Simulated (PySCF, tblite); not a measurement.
**C5H9B: geometry, infrared bands and NMR shifts**

Aim: predict the infrared bands and NMR shifts of C5H9B (`B/C(C)=C\C=C`).

Programs: tblite 0.8.0 and PySCF 2.14.0, with density-fitted response routines of our own. Each step states its level of theory. These are calculated values for one molecule in the gas phase, unless marked as measured. Atoms count from 0, in the outputs and in this text.

**1. Starting geometry**

15 atoms, charge 0, multiplicity 1; geometry from: force field or distance geometry start.

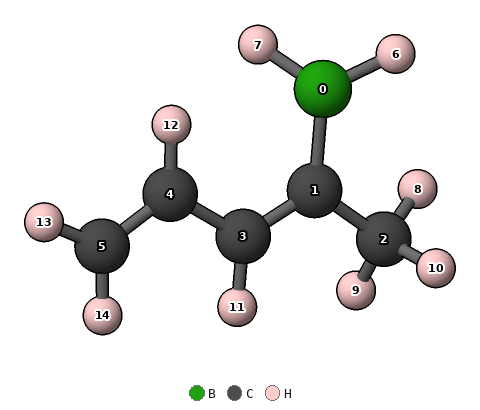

The starting geometry (boron green, carbon dark grey, hydrogen pink), atoms numbered.

**2. Relaxing the molecule with GFN2-xTB**

The job: settings as JSON, then the geometry in Å.

```
{"job": {"kind": "relax", "xc": "GFN2-xTB", "basis": "xTB"}, "charge": 0, "multiplicity": 1}
B     -0.886000     1.652100    -0.291700
C     -0.809400     0.090500    -0.174700
C     -2.001100    -0.779800    -0.275900
C      0.347500    -0.510200     0.038200
C      1.582200     0.259700     0.178700
C      2.687800    -0.438700     0.380900
H     -1.867300     2.154800    -0.789800
H     -0.299100     2.257700     0.566200
H     -2.876600    -0.179400     0.091100
H     -1.954500    -1.668500     0.385600
H     -2.227100    -1.079400    -1.315900
H      0.393900    -1.601200     0.133200
H      1.604600     1.336900     0.108000
H      3.670500     0.027900     0.489600
H      2.630200    -1.514400     0.454700
```

Launch:

```
$ OMP_NUM_THREADS=1 python probes_run.py task.json out
```

One launch serves the whole session: the jobs run in the order shown.

Standard output:

```text
step      E/eV     max force
  0    -447.39116    2.056
  1    -447.54560    1.320
  2    -447.62766    0.870
  3    -447.69157    0.581
  4    -447.72615    0.415
  5    -447.73997    0.334
  6    -447.75370    0.351
  7    -447.76690    0.306
  8    -447.77571    0.203
  9    -447.78212    0.189
 10    -447.78805    0.217
 11    -447.79363    0.200
 12    -447.79779    0.148
 13    -447.80015    0.098
 14    -447.80206    0.109
 15    -447.80403    0.114
 16    -447.80549    0.087
 17    -447.80657    0.070
 18    -447.80760    0.095
 19    -447.80876    0.081
 20    -447.80980    0.083
 21    -447.81058    0.060
 22    -447.81125    0.084
 23    -447.81206    0.099
 24    -447.81293    0.081
 25    -447.81366    0.062
 26    -447.81424    0.074
 27    -447.81486    0.080
 28    -447.81569    0.080
 29    -447.81667    0.082
 30    -447.81755    0.060
 31    -447.81831    0.068
 32    -447.81913    0.081
 33    -447.82004    0.090
 34    -447.82095    0.094
 35    -447.82174    0.070
 36    -447.82242    0.067
 37    -447.82308    0.070
 38    -447.82374    0.071
 39    -447.82440    0.077
 40    -447.82509    0.076
 41    -447.82595    0.090
 42    -447.82692    0.086
 43    -447.82776    0.076
 44    -447.82837    0.059
 45    -447.82889    0.051
 46    -447.82950    0.070
 47    -447.83013    0.064
 48    -447.83059    0.042
 49    -447.83083    0.044
 50    -447.83098    0.047
 51    -447.83115    0.043
 52    -447.83134    0.034
 53    -447.83164    0.037
 54    -447.83181    0.042
 55    -447.83223    0.051
 56    -447.83265    0.053
 57    -447.83311    0.050
 58    -447.83349    0.073
 59    -447.83390    0.080
 60    -447.83439    0.069
 61    -447.83493    0.058
 62    -447.83536    0.045
 63    -447.83570    0.045
 64    -447.83599    0.060
 65    -447.83629    0.077
 66    -447.83667    0.048
 67    -447.83730    0.035
 68    -447.83763    0.044
 69    -447.83811    0.044
 70    -447.83844    0.050
 71    -447.83861    0.038
 72    -447.83879    0.027
 73    -447.83887    0.019
 74    -447.83892    0.021
 75    -447.83895    0.021
 76    -447.83904    0.023
 77    -447.83916    0.023
 78    -447.83929    0.027
 79    -447.83943    0.027
 80    -447.83957    0.030
 81    -447.83971    0.029
 82    -447.83987    0.029
 83    -447.84003    0.038
 84    -447.84021    0.041
 85    -447.84044    0.039
 86    -447.84071    0.038
 87    -447.84096    0.037
 88    -447.84115    0.034
 89    -447.84130    0.032
 90    -447.84147    0.038
 91    -447.84157    0.059
 92    -447.84182    0.031
 93    -447.84193    0.013
 94    -447.84197    0.008
```

Along the way: (not every step is listed)

```
step  energy from step 0 (eV)  largest force (eV/Å)
   0                   0.0000                2.0556
   1                  -0.1544                1.3198
   2                  -0.2365                0.8700
   3                  -0.3004                0.5814
   4                  -0.3350                0.4153
   5                  -0.3488                0.3344
   6                  -0.3625                0.3510
   7                  -0.3757                0.3062
   8                  -0.3845                0.2026
  16                  -0.4143                0.0871
  24                  -0.4218                0.0809
  32                  -0.4280                0.0807
  40                  -0.4339                0.0756
  48                  -0.4394                0.0422
  56                  -0.4415                0.0528
  64                  -0.4448                0.0603
  72                  -0.4476                0.0266
  80                  -0.4484                0.0303
  88                  -0.4500                0.0341
  89                  -0.4501                0.0324
  90                  -0.4503                0.0376
  91                  -0.4504                0.0588
  92                  -0.4507                0.0311
  93                  -0.4508                0.0126
  94                  -0.4508                0.0081
```

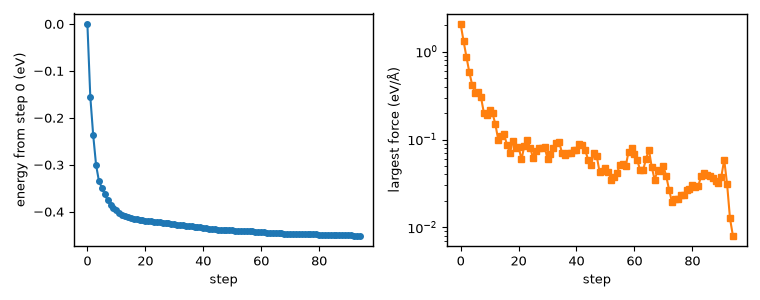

Energy and largest force along the relaxation.

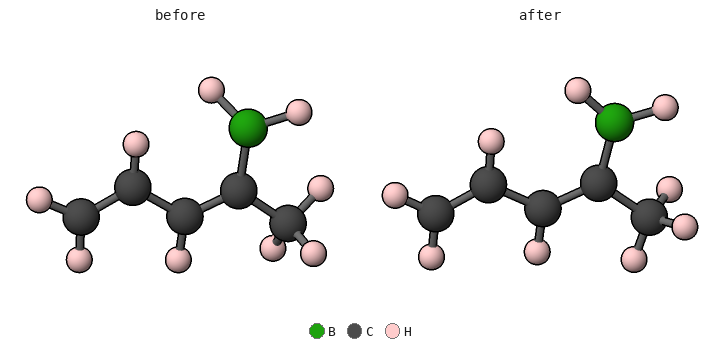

Before and after, at one scale.

Distances of close pairs at the start and the end, largest changes first:

```
 bond  before (Å)  after (Å)  change (Å)
B0–H6       1.210      1.171      -0.039
B0–H7       1.203      1.168      -0.035
C1–C3       1.321      1.355      +0.035
C2–H8       1.123      1.090      -0.034
C1–C2       1.479      1.507      +0.028
C3–C4       1.462      1.438      -0.024
B0–C1       1.568      1.544      -0.024
C2–H9       1.109      1.089      -0.020
```

The end geometry stands in the next job.

**3. Harmonic vibrations with GFN2-xTB**

The job: settings as JSON, then the geometry in Å.

```
{"job": {"kind": "ir", "xc": "GFN2-xTB", "basis": "xTB"}, "charge": 0, "multiplicity": 1}
B     -1.046925     1.661745    -0.295268
C     -0.831053     0.140662    -0.138638
C     -2.042848    -0.744646    -0.277294
C      0.359217    -0.460374     0.104167
C      1.637843     0.178872     0.261089
C      2.762715    -0.504158     0.472769
H     -2.103686     2.054861    -0.611651
H     -0.196947     2.439984    -0.103666
H     -2.788194    -0.475410     0.470509
H     -1.794998    -1.798413    -0.158827
H     -2.500309    -0.600500    -1.255406
H      0.391184    -1.544451     0.186733
H      1.666947     1.255968     0.200130
H      3.714490    -0.015365     0.589997
H      2.768151    -1.580784     0.533445
```

Standard output:

```text
mode    cm-1     km/mol
  1      69.9      1.06
  2     128.0      0.29
  3     130.0      0.51
  4     196.8      0.22
  5     209.8      0.94
  6     333.1      0.70
  7     379.3      0.31
  8     442.9      0.22
  9     504.2      0.21
 10     630.5      0.11
 11     809.1     94.35
 12     811.3     45.41
 13     861.3     32.40
 14     873.4     45.63
 15     901.7      3.45
 16     962.5      8.16
 17    1005.2     13.44
 18    1027.4     15.97
 19    1040.3     11.64
 20    1154.2     27.47
 21    1188.7     28.91
 22    1237.7     49.66
 23    1285.8     15.02
 24    1338.0     34.68
 25    1401.9      3.49
 26    1414.4      1.80
 27    1479.8      4.68
 28    1490.8      7.79
 29    1597.1     55.81
 30    1642.8      0.73
 31    2636.3    163.39
 32    2666.7    120.59
 33    2994.5     34.69
 34    3001.5     27.75
 35    3014.1     44.60
 36    3018.6     32.31
 37    3092.7      3.76
 38    3099.9     33.50
 39    3130.3     51.53
```

Which atoms move in the most intense modes:

```
cm⁻¹  km/mol                                atoms
 809    94.3            H7 29 %, B0 24 %, H6 22 %
 811    45.4   H7 28 %, B0 26 %, C2 14 %, H6 11 %
 873    45.6          H13 28 %, H11 18 %, C5 15 %
1238    49.7  H11 28 %, C4 17 %, H6 11 %, B0 10 %
1597    55.8                     C3 47 %, C1 45 %
2636   163.4                     H6 77 %, H7 18 %
2667   120.6            H7 74 %, H6 15 %, B0 10 %
3130    51.5                   H13 69 %, H14 15 %
```

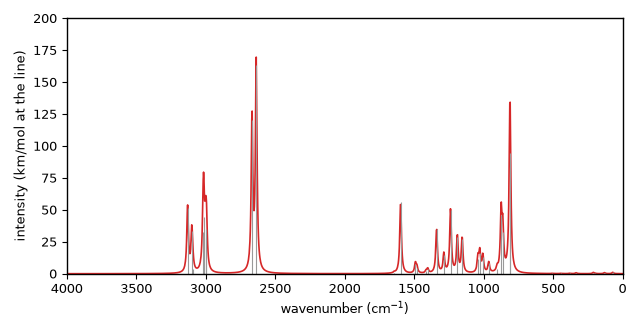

The infrared spectrum from these modes, unscaled. Lines are broadened to a width of 14 cm⁻¹ (Lorentzian).

**4. NMR shieldings: PBE0/pcSseg-1**

Same as in step 3 but for these lines:

```diff
@@ -1,2 +1,2 @@
-{"job": {"kind": "ir", "xc": "GFN2-xTB", "basis": "xTB"}, "charge": 0, "multiplicity": 1}
+{"job": {"kind": "nmr", "xc": "PBE0", "basis": "pcSseg-1"}, "charge": 0, "multiplicity": 1}
 B     -1.046925     1.661745    -0.295268
```

With the program's defaults for keys left out, this is: GIAO PBE0/pcSseg-1 NMR shielding, non-relativistic, gas phase.

Standard output:

```text
coarse grid: 12096 points
cycle   1  E = -220.3544623965  dE =  5.208e-01  |g| = 3.470e-01  |ddm| = 3.372e+00
cycle   2  E = -220.3549873086  dE = -5.249e-04  |g| = 3.579e-01  |ddm| = 7.193e-01
cycle   3  E = -220.3889347836  dE = -3.395e-02  |g| = 8.993e-02  |ddm| = 4.057e-01
cycle   4  E = -220.3908449978  dE = -1.910e-03  |g| = 3.161e-02  |ddm| = 1.005e-01
cycle   5  E = -220.3911184883  dE = -2.735e-04  |g| = 6.924e-03  |ddm| = 3.721e-02
cycle   6  E = -220.3911346394  dE = -1.615e-05  |g| = 1.449e-03  |ddm| = 9.196e-03
cycle   7  E = -220.3911351100  dE = -4.707e-07  |g| = 5.472e-04  |ddm| = 1.665e-03
final grid: 115600 points
cycle   8  E = -220.4263246991  dE = -3.615e-05  |g| = 7.243e-03  |ddm| = 3.514e-02
cycle   9  E = -220.4263231367  dE =  1.562e-06  |g| = 7.660e-03  |ddm| = 1.448e-02
cycle  10  E = -220.4263391329  dE = -1.600e-05  |g| = 1.240e-03  |ddm| = 7.929e-03
cycle  11  E = -220.4263395444  dE = -4.115e-07  |g| = 2.477e-04  |ddm| = 1.228e-03
cycle  12  E = -220.4263395586  dE = -1.420e-08  |g| = 7.266e-05  |ddm| = 2.401e-04
cycle  13  E = -220.4263395601  dE = -1.464e-09  |g| = 1.521e-05  |ddm| = 8.713e-05
cycle  14  E = -220.4263395601  dE = -5.127e-11  |g| = 6.212e-06  |ddm| = 1.818e-05
converged SCF energy = -220.4263395601

GIAO shielding tensors (ppm)
atom      isotropic    diamagn.    paramagn.     s11        s22        s33       span
  0 B       31.523     193.354    -161.831    -19.972    -15.983    130.525    150.497
  1 C       32.444     256.515    -224.071    -82.386      2.056    177.662    260.048
  2 C      154.920     247.598     -92.678    130.949    151.289    182.522     51.573
  3 C       21.934     255.719    -233.785    -79.766     28.880    116.689    196.456
  4 C       42.279     255.427    -213.148    -73.478     37.278    163.036    236.514
  5 C       55.316     253.470    -198.154    -52.071     57.794    160.224    212.294
  6 H       24.757      30.623      -5.866     18.667     27.230     28.373      9.706
  7 H       24.305      31.500      -7.195     18.345     26.554     28.017      9.672
  8 H       29.130      29.159      -0.029     26.045     27.264     34.083      8.038
  9 H       29.983      30.728      -0.746     26.461     29.634     33.853      7.392
 10 H       29.076      29.241      -0.165     25.982     27.172     34.075      8.094
 11 H       24.472      34.687     -10.215     20.258     23.604     29.553      9.296
 12 H       24.038      33.016      -8.979     21.890     22.257     27.966      6.075
 13 H       25.934      28.700      -2.766     23.777     25.246     28.778      5.001
 14 H       25.917      31.261      -5.344     22.977     25.469     29.305      6.327
```

It took 38 s on 1 thread of Arm Neoverse N1, shared host; peak memory 0.7 GiB.

Shifts follow as δ = σ(reference) − σ, with reference shieldings (ppm) from runs at the same level and on the same kind of geometry: ¹H TMS 31.72, ¹³C TMS 186.9, ¹¹B BF3·OEt2 100.1. The references are single molecules in the gas phase. Atoms listed in one row are averaged.

```
      atoms                           environment  σ (ppm)  δ (ppm)  δ scaled to CDCl3
         C3                             alkene CH     21.9    165.0              159.1
         C1       fully substituted alkene carbon     32.4    154.5              148.9
         C4                             alkene CH     42.3    144.6              139.3
         C5                  terminal =CH2 carbon     55.3    131.6              126.5
         C2                 allylic methyl carbon    154.9     32.0               29.3
        H12              hydrogen on an alkene CH    24.04     7.68               7.35
        H11              hydrogen on an alkene CH    24.47     7.25               6.94
     H6, H7       hydrogen on a boron bonded to C    24.53     7.19                  –
        H14    hydrogen on a terminal =CH2 carbon    25.92     5.80               5.57
        H13    hydrogen on a terminal =CH2 carbon    25.93     5.78               5.56
H8, H9, H10  hydrogen on an allylic methyl carbon    29.40     2.32               2.29
         B0                boron bonded to C, 2 H     31.5     68.5                  –
```

The scaled column applies a straight-line fit of computed shieldings to shifts measured in CDCl3 (root-mean-square error 0.16 ppm for H, 1.9 ppm for C).

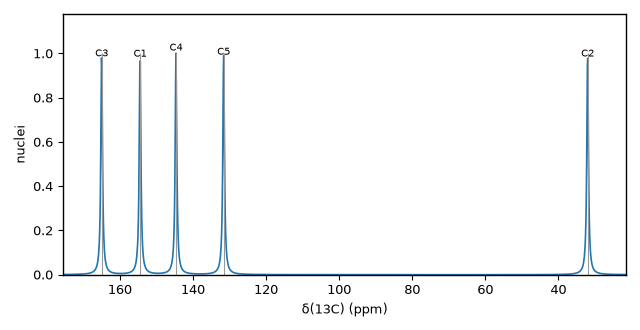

¹³C lines at the computed shifts, without couplings. Lines are broadened to a width of 0.53 ppm (Lorentzian).

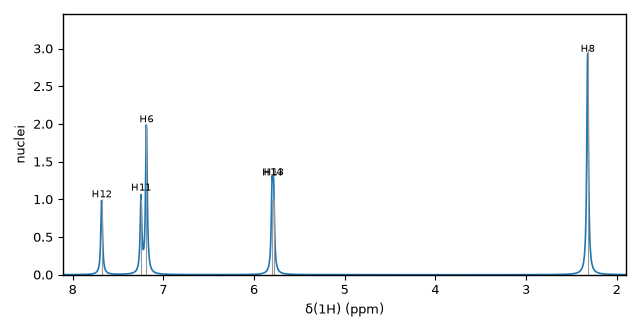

¹H lines at the computed shifts, without couplings. Lines are broadened to a width of 0.02 ppm (Lorentzian).

Charges from the same density, by scheme (e):

```
atoms  Mulliken    IAO  Hirshfeld  ESP fit
   B0      0.23  -0.01       0.12     0.23
   C1     -0.47  -0.12      -0.06     0.12
   C2     -0.18  -0.41      -0.12    -0.53
   C3     -0.01  -0.08      -0.01    -0.20
   C4     -0.20  -0.13      -0.04    -0.15
   C5     -0.12  -0.29      -0.08    -0.35
```

Hirshfeld charges:

B0 0.12; C1 -0.06; C2 -0.12; C3 -0.01; C4 -0.04; C5 -0.08; H6 -0.06; H7 -0.06; H8 0.04; H9 0.04; H10 0.04; H11 0.05; H12 0.05; H13 0.05; H14 0.05

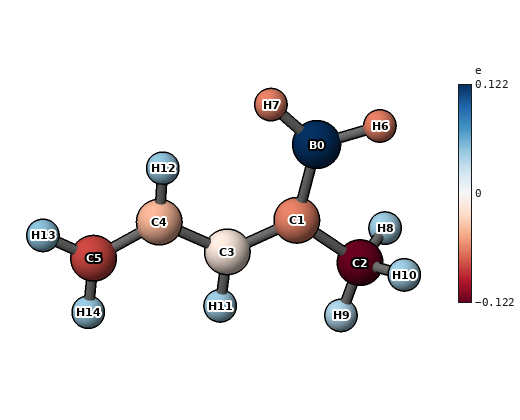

Hirshfeld charges, as colours on the atoms.

Mayer bond orders: B0–C1 1.06, C1–C2 1.05, C1–C3 1.68, C3–C4 1.13, C4–C5 1.87.

The fields below are evaluated on a grid from the run's orbitals.

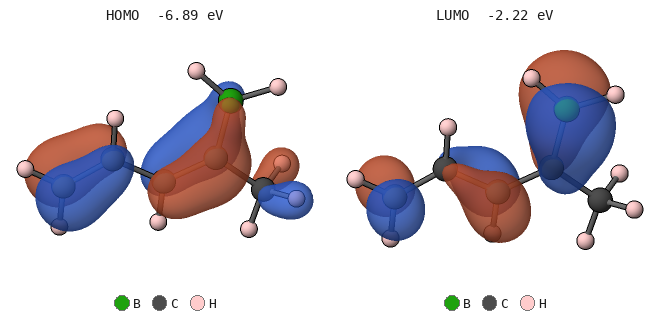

Frontier orbitals at PBE0/pcSseg-1; each surface holds 70 % of the orbital's density, blue and red mark the sign.

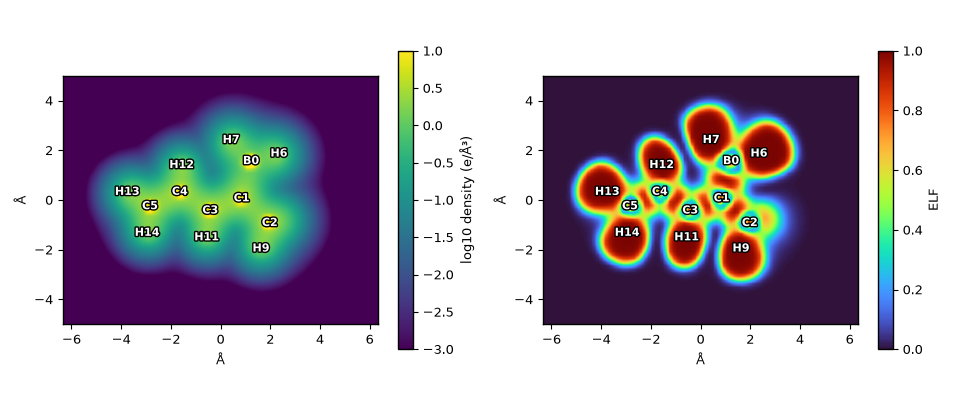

Density (left) and ELF (right) in a plane through or near 13 of the atoms.

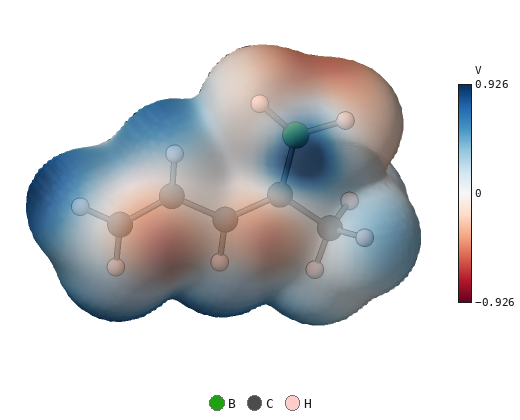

Electrostatic potential on the surface of density 0.002 e/bohr³; red is low, blue high. It runs from -0.49 V near C4 to 0.93 V near B0.

**5. Outcome**

```
                                                              quantity                                   value
                             strongest single infrared mode (GFN2-xTB)                   2636 cm⁻¹, 163 km/mol
                                          zero-point energy (GFN2-xTB)                           76.1 kcal/mol
                                ¹³C shifts against TMS (PBE0/pcSseg-1)    165.0, 154.5, 144.6, 131.6, 32.0 ppm
¹H shifts against TMS (PBE0/pcSseg-1, means over atoms taken as alike)  7.68, 7.25, 7.19, 5.80, 5.78, 2.32 ppm
                           ¹¹B shifts against BF3·OEt2 (PBE0/pcSseg-1)                                68.5 ppm
                                 surface potential, least and greatest                      -0.49 V and 0.93 V
```

**Reading.** The optimisation took 94 steps and gained 0.451 eV; among the close pairs (by a distance rule), B0–H6 changed most, from 1.210 to 1.171 Å. All 39 modes are real, so the xTB geometry is a minimum. The strongest single mode, at 2636 cm⁻¹, moves mainly H6. GFN2-xTB is a fitted tight-binding method: band positions and strengths are rough. Its intensities can rank the bands wrongly. At PBE0/pcSseg-1: The largest span, 260 ppm, is at C1, where the paramagnetic term is -224 ppm. By nearest atom (PBE0/pcSseg-1), the HOMO sits on C1, C5 about 25 % each; C3, C4 about 12 % each and the LUMO on B0 32 %; C3 19 %.
